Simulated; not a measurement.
# AlPd: what a guessed cell relaxes into

Where does this trial cell of AlPd go when cell and atoms are let free?

Computed with an electronic-structure code (DFT PBE, scalar-relativistic, plane waves, PAW, unless a step's input says otherwise).

### 1 The starting structure

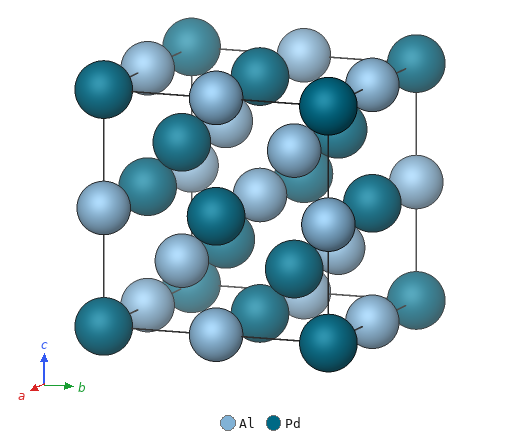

Start, viewed slightly off an axis; aluminium light blue, palladium blue. Atoms on the faces are drawn again on the opposite ones. The cell drawn here is the conventional one.

Coordinates:

```
CELL_PARAMETERS angstrom
0.00000 3.15353 3.15353
3.15353 0.00000 3.15353
3.15353 3.15353 0.00000
ATOMIC_POSITIONS crystal
Al 0.75000 0.75000 0.75000
Al 0.50000 0.50000 0.50000
Pd 0.00000 0.00000 0.00000
Pd 0.25000 0.25000 0.25000
```

A structure generator made this guess: random cell by space group and Wyckoff sites (Fd-3m, No. 227). Lengths come from tabulated atomic sizes and are only a guess.

### 2 The guess as it stands, on a coarse mesh

input.yaml reads:

```yaml
crystal:
  lattice:
    - [0.0, 3.15353438, 3.15353438]
    - [3.15353438, 0.0, 3.15353438]
    - [3.15353438, 3.15353438, 0.0]
  atoms:
    - { symbol: Al, position: [0.75, 0.75, 0.75] }
    - { symbol: Al, position: [0.5, 0.5, 0.5] }
    - { symbol: Pd, position: [0.0, 0.0, 0.0] }
    - { symbol: Pd, position: [0.25, 0.25, 0.25] }
basis:
  ecutwfc: 420
kpoints:
  mp_grid: { grid: [6, 6, 6] }
hamiltonian:
  xc: pbe
scf:
  occupations: { method: gaussian, width: 0.1 }
  lower_state_search: "off"
output:
  forces: true
  stress: true
  eigenvalues: true
```

Run with:

```console
$ dft run input.yaml --threads 1 --pin off --max-ram 2560MiB --backend cpu --events-out ev --progress --plain --runs-dir out
```

The program printed, shortened:

```text
[...]
SCF converged after 6 iterations
Free energy (F): -15022.746683 eV
[...]
E sigma→0 (E₀):  -15022.742686 eV
Entropy (-TS):   -0.007993 eV (-1.998 meV/atom)
Fermi energy:    13.814456 eV
[...]
--- Forces (eV/Å), atoms counted from 1 ---
  atom   1  Al     0.00000000    -0.00000000    -0.00000000
  atom   2  Al     0.00000000     0.00000000    -0.00000000
  atom   3  Pd    -0.00000000    -0.00000000     0.00000000
  atom   4  Pd     0.00000000     0.00000000     0.00000000
[...]
--- Stress (GPa, compression-positive) ---
       -4.599734       0.000000       0.000000
        0.000000      -4.599734      -0.000000
       -0.000000      -0.000000      -4.599734
  P = ⅓ Tr σ = -4.5997 GPa (-45.997 kbar)
--- Band table (eV; the first three rows and the last of 16) ---
  k-point 0: bands = ["-70.7834", "-70.7429", "-36.5684", "-36.5684", "-36.5684", "-36.4422", "-36.4422", "-36.4422", "3.9360", "9.5663", "9.5663", "9.5818", "9.5818", "9.5818", "10.4384", "10.4384", "10.4384", "12.2564", "12.2564", "15.6117", "15.6117", "15.6117", "16.1939", "17.8742", [...]
[...]
```

Wall time 0.95 s (1 thread of Intel Xeon 6975P-C (Granite Rapids), shared host); peak memory 0.36 GiB.

Read-out: pressure -4.6 GPa, largest force 0.00 eV/Å, gap on this mesh none (metal). A guess like this is first relaxed loosely on the coarse mesh.

### 3 A loose first relaxation

Changes to input.yaml since step 2:

```diff
@@ -23 +23,6 @@
   eigenvalues: true
+relax:
+  adjacent_minimum: "off"
+  f_tol: 0.04
+  max_steps: 70
+  cell: { stress_tol: 0.4 }
```

Run with:

```console
$ dft run input.yaml --threads 1 --pin off --max-ram 2560MiB --backend cpu --events-out ev --progress --plain --runs-dir out
```

The program printed:

```text
Warning: RAYON_NUM_THREADS=1 ignored (pool sized by the plan → 1); use --threads N
Engine: dft, x86_64-unknown-linux-gnu
Pseudopotentials: kind: paw
Pseudopotential: Al, paw, valence charge 3, recommended cutoff 420 eV (normal), Al.paw
Pseudopotential: Pd, paw, valence charge 18, recommended cutoff 420 eV (normal), Pd.paw
Functional definition: PBE
  parameter kappa = 0.804
  parameter beta = 0.06672455060314922
  exchange = pbe_x(kappa = kappa, mu = beta*pi^2/3)
  correlation = pbe_c(beta = beta)
Crystal: 4 atoms, lattice volume = 62.722 Å³
Basis set: ecut = 420 eV, 1243 PW (Γ), exchange–correlation on 60×60×60 points (8 copies of the dense FFT grid, shifted against one another)
Bands: 26, of which v1, the nominal top of the filled ones, is band 21 counted from 1 (20 counted from 0)
Symmetry: 48 space group operations
Space group: Fd-3m (ITA 227), of the structure as read, at distance tolerance 4.0e-5 Å
k-points: 16 of 216
Non-local potential: Al, projectors of the file, l = 0: 2, l = 1: 2, l = 2: 1
Non-local potential: Pd, projectors of the file, l = 0: 2, l = 1: 2, l = 2: 2, l = 3: 1
PAW form: soft (Blöchl's): semilocal exchange-correlation on the pseudo side does not see the compensation charge
PAW one-centre angular grid: Al, 110 points (default); XC on 64 Gauss nodes
PAW one-centre angular grid: Pd, 590 points (default); XC on 64 Gauss nodes
Initial density: superposition of atomic densities (neutral atoms: chi_scale 0, normalization atom), corrected by the library's trained network
Initial wavefunctions: pseudopotential atomic-orbital guess
Functional: x = pbe(κ = 0.804, μ = 0.2195149727645171), c = pbe(β = 0.06672455060314922)
SCF iter   1: F=—  HF=-15022.749231 eV  |F-HF|=—  |Δ(HF+E_count)|=         —  Δρ=4.19e-3  dr2=1.79e-2  ethr=1.77e-3  ⟨swp⟩=5.2  Hψ=1747  notcnv=0
preconditioner: auto → none  [insulator: Δε(μ)=0.160 eV  Ē_g=6.832 eV  σ=0.100 eV  W_gap=0.60  n_scr=14 (ndim 8)  ℏωp=23.9 eV  f_vac=0.000  D(μ)=1.58/eV (n_scr^D=14)  ε∞_Penn≈13.2]
SCF iter   2: F=—  HF=-15022.746673 eV  |F-HF|=—  |Δ(HF+E_count)|=   2.56e-3  Δρ=1.08e-3  dr2=4.96e-4  ethr=4.26e-5  ⟨swp⟩=1.4  Hψ=617  notcnv=0
SCF iter   3: F=—  HF=-15022.746662 eV  |F-HF|=—  |Δ(HF+E_count)|=   1.10e-5  Δρ=4.15e-4  dr2=5.42e-5  ethr=1.18e-6  ⟨swp⟩=2.4  Hψ=605  notcnv=0
SCF iter   4: F=—  HF=-15022.746682 eV  |F-HF|=—  |Δ(HF+E_count)|=   2.00e-5  Δρ=8.05e-5  dr2=1.24e-6  ethr=1.29e-7  ⟨swp⟩=2.2  Hψ=581  notcnv=0
iter 5 did not close the SCF: its close was put off for the readings that it lacked (scf_convergence_deferred on its scf_iter line)
SCF iter   5: F=-15022.746683 eV  HF=-15022.746683 eV  |F-HF|=2.62e-9  |Δ(HF+E_count)|=   1.03e-6  Δρ=5.00e-6  dr2=5.02e-9  ethr=2.95e-9  ⟨swp⟩=2.8  Hψ=619  notcnv=0
SCF iter   6: F=-15022.746683 eV  HF=-15022.746683 eV  |F-HF|=5.09e-11  |Δ(HF+E_count)|=   3.59e-9  Δρ=5.77e-7  dr2=9.34e-11  ethr=1.20e-11  ⟨swp⟩=2.7  Hψ=1375  notcnv=0
SCF 1 converged in 6 iterations: F = -15022.746683 eV  dr2 = 9.34e-11
relax step   1: F+E_penalty+E_count = -15022.74668297 eV  Δ(F+E_penalty+E_count) = +0.000e0 eV  max|allowed force component| = 1.388e-17 eV/Å  Δτ_max = 0.0000 Å  P = -4.600 GPa  Ω = 62.722 Å³  (6 SCF iters, dr2 threshold 1.00e-7 eV, accepted)
Crystal: 4 atoms, lattice volume = 59.218 Å³
Basis set: ecut = 420 eV, 1139 PW (Γ), exchange–correlation on 60×60×60 points (8 copies of the dense FFT grid, shifted against one another)
Initial density: handed on by an earlier stage of this run
Initial wavefunctions: those handed on with the density
iter 1 solved again at ethr=2.90e-4 eV; its pass at ethr=3.10e-3 eV (dr2=1.22e-1 eV) is discarded
SCF iter   1: F=—  HF=-15022.793974 eV  |F-HF|=—  |Δ(HF+E_count)|=         —  Δρ=1.06e-2  dr2=1.23e-1  ethr=2.90e-4  ⟨swp⟩=1.0  Hψ=2140  notcnv=0
preconditioner: auto → none  [insulator: Δε(μ)=0.157 eV  Ē_g=7.068 eV  σ=0.100 eV  W_gap=0.58  n_scr=14 (ndim 8)  ℏωp=24.6 eV  f_vac=0.000  D(μ)=1.45/eV (n_scr^D=14)  ε∞_Penn≈13.1]
SCF iter   2: F=—  HF=-15022.770091 eV  |F-HF|=—  |Δ(HF+E_count)|=   2.39e-2  Δρ=2.93e-3  dr2=7.82e-3  ethr=2.90e-4  ⟨swp⟩=2.4  Hψ=603  notcnv=0
SCF iter   3: F=—  HF=-15022.767978 eV  |F-HF|=—  |Δ(HF+E_count)|=   2.11e-3  Δρ=7.65e-4  dr2=4.64e-4  ethr=1.86e-5  ⟨swp⟩=2.4  Hψ=597  notcnv=0
SCF iter   4: F=—  HF=-15022.767901 eV  |F-HF|=—  |Δ(HF+E_count)|=   7.66e-5  Δρ=1.64e-4  dr2=6.35e-6  ethr=1.11e-6  ⟨swp⟩=2.2  Hψ=543  notcnv=0
SCF iter   5: F=—  HF=-15022.767907 eV  |F-HF|=—  |Δ(HF+E_count)|=   5.50e-6  Δρ=1.54e-5  dr2=4.90e-8  ethr=1.51e-8  ⟨swp⟩=2.6  Hψ=756  notcnv=0
SCF iter   6: F=-15022.767907 eV  HF=-15022.767907 eV  |F-HF|=2.75e-10  |Δ(HF+E_count)|=   1.58e-8  Δρ=1.61e-6  dr2=4.34e-10  ethr=1.17e-10  ⟨swp⟩=1.3  Hψ=1260  notcnv=0
SCF 2 converged in 6 iterations: F = -15022.767907 eV  dr2 = 4.34e-10
relax step   2: F+E_penalty+E_count = -15022.76790661 eV  Δ(F+E_penalty+E_count) = -2.122e-2 eV  max|allowed force component| = 1.122e-16 eV/Å  Δτ_max = 0.0000 Å  P = +3.225 GPa  Ω = 59.218 Å³  energy of the carried Pulay correction = +1.351e-3 eV  (6 SCF iters, dr2 threshold 4.00e-7 eV, accepted)
Crystal: 4 atoms, lattice volume = 60.614 Å³
iter 1 solved again at ethr=4.69e-5 eV; its pass at ethr=3.10e-3 eV (dr2=1.97e-2 eV) is discarded
SCF iter   1: F=—  HF=-15022.784675 eV  |F-HF|=—  |Δ(HF+E_count)|=         —  Δρ=4.31e-3  dr2=2.11e-2  ethr=4.69e-5  ⟨swp⟩=1.0  Hψ=2009  notcnv=0
preconditioner: auto → none  [insulator: Δε(μ)=0.177 eV  Ē_g=7.057 eV  σ=0.100 eV  W_gap=0.62  n_scr=14 (ndim 8)  ℏωp=24.3 eV  f_vac=0.000  D(μ)=1.46/eV (n_scr^D=14)  ε∞_Penn≈12.9]
SCF iter   2: F=—  HF=-15022.780504 eV  |F-HF|=—  |Δ(HF+E_count)|=   4.17e-3  Δρ=1.18e-3  dr2=1.28e-3  ethr=4.69e-5  ⟨swp⟩=2.3  Hψ=573  notcnv=0
SCF iter   3: F=—  HF=-15022.780143 eV  |F-HF|=—  |Δ(HF+E_count)|=   3.61e-4  Δρ=3.10e-4  dr2=7.67e-5  ethr=3.06e-6  ⟨swp⟩=2.6  Hψ=608  notcnv=0
SCF iter   4: F=—  HF=-15022.780142 eV  |F-HF|=—  |Δ(HF+E_count)|=   9.34e-7  Δρ=6.92e-5  dr2=1.21e-6  ethr=1.83e-7  ⟨swp⟩=2.2  Hψ=553  notcnv=0
iter 5 did not close the SCF: its close was put off for the readings that it lacked (scf_convergence_deferred on its scf_iter line)
SCF iter   5: F=-15022.780142 eV  HF=-15022.780143 eV  |F-HF|=4.95e-9  |Δ(HF+E_count)|=   4.46e-7  Δρ=5.30e-6  dr2=7.89e-9  ethr=2.88e-9  ⟨swp⟩=2.3  Hψ=684  notcnv=0
SCF iter   6: F=-15022.780143 eV  HF=-15022.780143 eV  |F-HF|=3.46e-11  |Δ(HF+E_count)|=  9.64e-11  Δρ=5.38e-7  dr2=8.55e-11  ethr=1.88e-11  ⟨swp⟩=1.6  Hψ=1218  notcnv=0
SCF 3 converged in 6 iterations: F = -15022.780143 eV  dr2 = 8.55e-11
relax step   3: F+E_penalty+E_count = -15022.78014250 eV  Δ(F+E_penalty+E_count) = -1.224e-2 eV  max|allowed force component| = 8.674e-17 eV/Å  Δτ_max = 0.0000 Å  P = -0.213 GPa  Ω = 60.614 Å³  energy of the carried Pulay correction = +8.036e-4 eV  (6 SCF iters, dr2 threshold 4.00e-7 eV, accepted)
Initial wavefunctions: pseudopotential atomic-orbital guess (no wavefunctions were taken with the density)
iter 1 solved again at ethr=6.10e-9 eV; its pass at ethr=3.10e-3 eV (dr2=2.56e-6 eV) is discarded
SCF iter   1: F=—  HF=-15022.779340 eV  |F-HF|=—  |Δ(HF+E_count)|=         —  Δρ=6.70e-5  dr2=4.75e-7  ethr=6.10e-9  ⟨swp⟩=3.8  Hψ=2861  notcnv=0
preconditioner: auto → none  [insulator: Δε(μ)=0.168 eV  Ē_g=7.014 eV  σ=0.100 eV  W_gap=0.60  n_scr=14 (ndim 8)  ℏωp=24.3 eV  f_vac=0.000  D(μ)=1.47/eV (n_scr^D=14)  ε∞_Penn≈13.0]
SCF iter   2: F=—  HF=-15022.779347 eV  |F-HF|=—  |Δ(HF+E_count)|=   6.79e-6  Δρ=3.10e-5  dr2=1.11e-7  ethr=1.13e-9  ⟨swp⟩=2.0  Hψ=716  notcnv=0
SCF iter   3: F=—  HF=-15022.779347 eV  |F-HF|=—  |Δ(HF+E_count)|=   9.77e-8  Δρ=6.63e-6  dr2=1.14e-8  ethr=2.64e-10  ⟨swp⟩=2.2  Hψ=588  notcnv=0
iter 4 did not close the SCF: its close was put off for the readings that it lacked (scf_convergence_deferred on its scf_iter line)
SCF iter   4: F=-15022.779347 eV  HF=-15022.779347 eV  |F-HF|=2.89e-10  |Δ(HF+E_count)|=   3.26e-9  Δρ=1.16e-6  dr2=2.82e-10  ethr=2.72e-11  ⟨swp⟩=2.0  Hψ=714  notcnv=0
iter 5 did not close the SCF: its close was put off for the readings that it lacked (scf_convergence_deferred on its scf_iter line)
SCF iter   5: F=-15022.779347 eV  HF=-15022.779347 eV  |F-HF|=1.82e-12  |Δ(HF+E_count)|=  3.42e-10  Δρ=2.65e-8  dr2=1.80e-13  ethr=1.00e-12  ⟨swp⟩=2.0  Hψ=626  notcnv=0
SCF iter   6: F=-15022.779347 eV  HF=-15022.779347 eV  |F-HF|=1.82e-12  |Δ(HF+E_count)|=  1.82e-12  Δρ=5.49e-9  dr2=7.35e-15  ethr=1.00e-12  ⟨swp⟩=1.0  Hψ=896  notcnv=0
SCF 4 converged in 6 iterations: F = -15022.779347 eV  dr2 = 7.35e-15
relax step   4: F+E_penalty+E_count = -15022.77934685 eV  Δ(F+E_penalty+E_count) = +7.957e-4 eV  max|allowed force component| = 9.368e-17 eV/Å  Δτ_max = 0.0000 Å  P = -0.209 GPa  Ω = 60.614 Å³  stress off target by 2.09e-1 GPa  SCF on the basis re-selected at this cell (its energy is not comparable with the rows above)  (6 SCF iters)
basis re-selected at this cell: Δ(F+E_penalty+E_count) = +7.957e-4 eV, ΔP = +0.004 GPa vs the last step (what re-selecting the basis moved, of the pressure what is left beyond the Pulay correction that the steps carried, after the strain that the cell walked since its last selection, with what the two solves' SCF thresholds leave and, on support functions, any second-order correction that the steps lacked; it is no measure of the basis error at this ecutwfc). This SCF's stress stands 2.09e-1 GPa from its target on what of the cell is left free (relax.cell.stress_tol is 4.00e-1 GPa) and its largest allowed force component is 9.37e-17 eV/Å (relax.f_tol is 4.00e-2 eV/Å): within both
SCF converged after 6 iterations
Free energy (F): -15022.779347 eV
Harris-Foulkes:  -15022.779347 eV  (|F-HF|=1.82e-12)
Internal energy: -15022.771982 eV  (E = F + TS)
E sigma→0 (E₀):  -15022.775664 eV
Entropy (-TS):   -0.007365 eV (-1.841 meV/atom)
Fermi energy:    14.465493 eV
--- Per-component energies (eV) ---
  E_band       = -433.127523
  E_kinetic    = 1076.075176
  E_local      = -5355.980513  (includes V_loc(G=0)·N_el)
  E_nonlocal   = 453.345605
  E_hartree    = 2271.924050
  E_xc         = -418.456629
  E_vxc        = -483.458499  (∫ρ·V_xc dr)
  E_paw        = -8435.522883  (= ΣΔE_a)
  E_vpaw       = -666.957833  (= ΣTr[D̂ρ^β])
  E_aug_tail   = 0.000435  (compensation charges beyond the density's cutoff)
  E_ewald      = -4614.157223
  E_smearing   = -0.007365  (= −TS)
  E_closure    = -0.000000  (closes the sum)
  Σ components = -15022.779347   (vs F -15022.779347, Δ=0.00e0)
--- Forces (eV/Å), atoms counted from 1 ---
  atom   1  Al     0.00000000     0.00000000     0.00000000
  atom   2  Al    -0.00000000    -0.00000000    -0.00000000
  atom   3  Pd     0.00000000     0.00000000     0.00000000
  atom   4  Pd    -0.00000000    -0.00000000    -0.00000000
  max |Σ_I F_I| component: 2.17e-17 eV/Å
--- Stress (GPa, compression-positive) ---
       -0.209227       0.000000       0.000000
        0.000000      -0.209227       0.000000
        0.000000       0.000000      -0.209227
  P = ⅓ Tr σ = -0.2092 GPa (-2.092 kbar)
--- Band table (eV; the first three rows and the last of 16) ---
  k-point 0: bands = ["-70.2577", "-70.2104", "-36.0507", "-36.0507", "-36.0507", "-35.9085", "-35.9085", "-35.9085", "4.3160", "9.9901", "9.9901", "10.0251", "10.0251", "10.0251", "10.9207", "10.9207", "10.9207", "12.8388", "12.8388", "16.2644", "16.2644", "16.2644", "17.0507", "18.6231", "18.6231", "18.6231"]
  k-point 1: bands = ["-70.2554", "-70.2128", "-36.0542", "-36.0542", "-36.0486", "-35.9109", "-35.9050", "-35.9050", "4.6505", "9.6703", "9.6703", "9.9411", "10.4055", "10.4219", "10.4219", "10.9456", "10.9456", "12.8047", "12.8047", "15.0768", "16.3023", "16.3023", "16.7388", "18.2803", "18.2803", "18.7265"]
  k-point 2: bands = ["-70.2497", "-70.2184", "-36.0608", "-36.0608", "-36.0445", "-35.9158", "-35.8984", "-35.8984", "5.5960", "8.7772", "9.5321", "9.5321", "10.2939", "10.3801", "10.3801", "11.4530", "11.4530", "12.6519", "12.6519", "13.5082", "15.7528", "16.3753", "16.3753", "17.2657", "17.2657", "20.2243"]
  k-point 15: bands = ["-70.2341", "-70.2341", "-36.0773", "-36.0773", "-35.9802", "-35.9802", "-35.8823", "-35.8823", "7.4955", "7.4955", "9.7964", "9.7964", "10.3797", "10.3797", "10.9024", "10.9024", "12.2671", "12.2671", "12.5050", "12.5050", "12.6974", "12.6974", "17.5272", "17.5272", "20.2629", "20.2629"]
--- Relaxed structure (3 steps of the walk, 3 accepted, 1 SCFs on fresh bases) ---
  F+E_penalty+E_count = -15022.77934685 eV   max|allowed force component| = 9.368e-17 eV/Å   (the final SCF, on the basis selected at the relaxed cell)
  cell:  # Å, volume = 60.6139 Å³
    - [-3.3000495431800346e-34, 3.117794607514863, 3.117794607514863]
    - [3.117794607514863, -3.1209153701485496e-34, 3.117794607514863]
    - [3.117794607514863, 3.117794607514863, -9.434399779658242e-35]
  atoms:
    - { symbol: Al, position: [0.75, 0.75, 0.75] }
    - { symbol: Al, position: [0.5, 0.5, 0.5] }
    - { symbol: Pd, position: [-1.1764134219444087e-35, 9.656828385458327e-36, 1.3115990792189665e-35] }
    - { symbol: Pd, position: [0.25, 0.25, 0.25] }
```

It took 3.6 s on 1 thread of Intel Xeon 6975P-C (Granite Rapids), shared host; peak memory 0.37 GiB.

Step by step:

| step | energy from step 1 (eV/cell) | largest force component (eV/Å) | pressure (GPa) | volume (Å³) |
| --- | --- | --- | --- | --- |
| 1 | 0.0000 | 0.0000 | -4.60 | 62.72 |
| 2 | -0.0212 | 0.0000 | 3.23 | 59.22 |
| 3 | -0.0335 | 0.0000 | -0.21 | 60.61 |
| 4 | -0.0327 | 0.0000 | -0.21 | 60.61 |

Step 1 is the start. Step 4 repeats the geometry before it on a plane-wave basis chosen anew for that cell, so its energy need not be comparable with the rows above.

Lengths and angles in the start's conventional setting:

|  | before | after | change |
| --- | --- | --- | --- |
| a (Å) | 6.307 | 6.236 | -1.1 % |
| b (Å) | 6.307 | 6.236 | -1.1 % |
| c (Å) | 6.307 | 6.236 | -1.1 % |
| volume (Å³/atom) | 15.68 | 15.15 | -3.4 % |
| shortest distance (Å) | 2.731 | 2.700 | -1.1 % |
| space group (0.01 Å) | Fd-3m | Fd-3m | same |

Forces and stress were held to the start's 48 operations: a distortion of lower symmetry was not tested.

### 4 Spin check on a coarse mesh

input.yaml reads:

```yaml
crystal:
  lattice:
    - [0.0, 3.1177946075, 3.1177946075]
    - [3.1177946075, 0.0, 3.1177946075]
    - [3.1177946075, 3.1177946075, 0.0]
  atoms:
    - { symbol: Al, position: [0.25, 0.25, 0.25] }
    - { symbol: Al, position: [0.0, 0.0, 0.0] }
    - { symbol: Pd, position: [0.5, 0.5, 0.5], spin: 1.0 }
    - { symbol: Pd, position: [0.75, 0.75, 0.75], spin: 1.0 }
basis:
  ecutwfc: 420
kpoints:
  mp_grid: { grid: [6, 6, 6] }
hamiltonian:
  xc: pbe
scf:
  occupations: { method: gaussian, width: 0.1 }
  lower_state_search: "off"
output:
  forces: true
  stress: true
  eigenvalues: true
  populations: true
magnetization:
  spin_polarized: true
```

Run with:

```console
$ dft run input.yaml --threads 1 --pin off --max-ram 2560MiB --backend cpu --events-out ev --progress --plain --runs-dir out
```

The program printed, shortened:

```text
[...]
SCF converged after 14 iterations
Magnetization: 0.0000 μB (21.0000 up, 21.0000 down)
Absolute magnetization: 0.0000 μB (∫|ρ↑−ρ↓|, with the PAW one-centre terms)
Spin contamination: 0.0000 ħ² per cell (⟨S²⟩ above its minimum at these occupations)
Per-site moments (μB) at R_I (Å): [(3.364944955796475e-7, 1.1137868502243173), (3.364944954713893e-7, 1.1137868502243173), (-8.383184698353183e-8, 1.1137868502243173), (-8.383184678760898e-8, 1.1137868502243173)]
Free energy (F): -15022.779347 eV
[...]
E sigma→0 (E₀):  -15022.775664 eV
Entropy (-TS):   -0.007365 eV (-1.841 meV/atom)
Fermi energy:    14.465494 eV
[...]
--- Forces (eV/Å), atoms counted from 1 ---
  atom   1  Al     0.00000000     0.00000000     0.00000000
  atom   2  Al    -0.00000000    -0.00000000    -0.00000000
  atom   3  Pd     0.00000000    -0.00000000    -0.00000000
  atom   4  Pd     0.00000000     0.00000000    -0.00000000
[...]
--- Stress (GPa, compression-positive) ---
       -0.209227      -0.000000       0.000000
        0.000000      -0.209227       0.000000
       -0.000000      -0.000000      -0.209227
  P = ⅓ Tr σ = -0.2092 GPa (-2.092 kbar)
--- Band table (eV; the first three rows and the last of 32) ---
  k-point 0 ↑: bands = ["-70.2577", "-70.2104", "-36.0507", "-36.0507", "-36.0507", "-35.9085", "-35.9085", "-35.9085", "4.3160", "9.9901", "9.9901", "10.0251", "10.0251", "10.0251", "10.9207", "10.9207", "10.9207", "12.8388", "12.8388", "16.2644", "16.2644", "16.2644", "17.0508", [...]
--- Löwdin populations: 4 sites ---
  site symbol       q [e]    m [muB]
     0     Al      3.4765     0.0000
     1     Al      3.4765     0.0000
     2     Pd     17.3669    -0.0000
     3     Pd     17.3669    -0.0000
  spilling = 0.007459 (of n_electrons = 42.000000)
```

It took 3.2 s on 1 thread of Intel Xeon 6975P-C (Granite Rapids), shared host; peak memory 0.37 GiB.

By site:

| atom | Löwdin electrons |
| --- | --- |
| Al1 | 3.48 |
| Al2 | 3.48 |
| Pd3 | 17.37 |
| Pd4 | 17.37 |

The Löwdin counts miss 0.31 of the 42 electrons, which the atomic orbitals do not span, so they are no charges.

The same cell is solved with trial moments on Pd. The largest site moment that stays is 0.00 μB and the cell's total 0.00 μB. The workflow keeps spin only above 0.25 μB on a site, so the next run goes without spin.

(Part 1 of 2 ends here.)
